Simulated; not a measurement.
```xyz
12
charge 0, multiplicity 1
C     0.2859   -0.5695   -1.8068
C    -0.8348    0.2972   -1.9825
C    -1.1718    0.7270   -0.7452
O    -0.3450    0.1930    0.1818
C     0.5360   -0.5937   -0.4778
H     0.8296   -1.1026   -2.5699
H    -1.3221    0.5620   -2.9071
H    -1.9400    1.3834   -0.3720
H     1.2653   -1.0971    0.1352
Se    1.3036   -0.3781    6.5306
H     2.2032   -0.1657    7.6713
H     1.6507    0.9271    5.9624
```

Geometry: a pair of rigid molecules at a changed separation.

What structure does this define?

Formula C4H6OSe. As SMILES it reads `[SeH2].c1ccoc1`. Judged by distances it falls into 2 fragments: C4H4O, H2Se. Independent rings (smallest set): 1 of 5 members, 1 of them aromatic. Coordination: 4 C trigonal planar; 1 O bent; 1 Se bent.

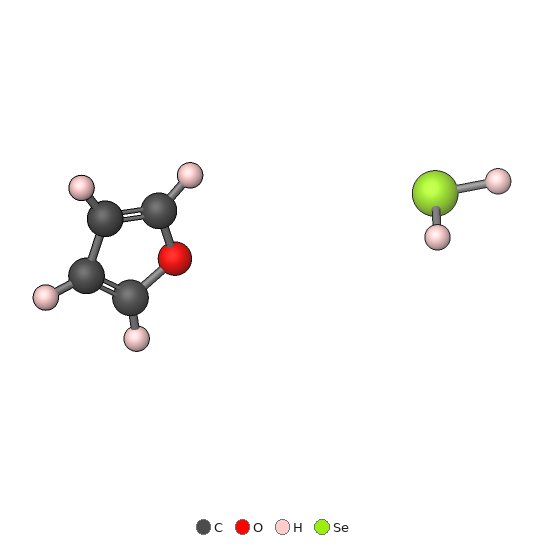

Figure made from data computed with an electronic-structure code.

The PBE0-D4/def2-TZVPPD run behind this (12 atoms in its input) needed 10 s (wall time) on one NVIDIA H100 GPU, with 2 threads of AMD EPYC 7R13. The host and GPU were shared, so the time is rough. The program was a development build.
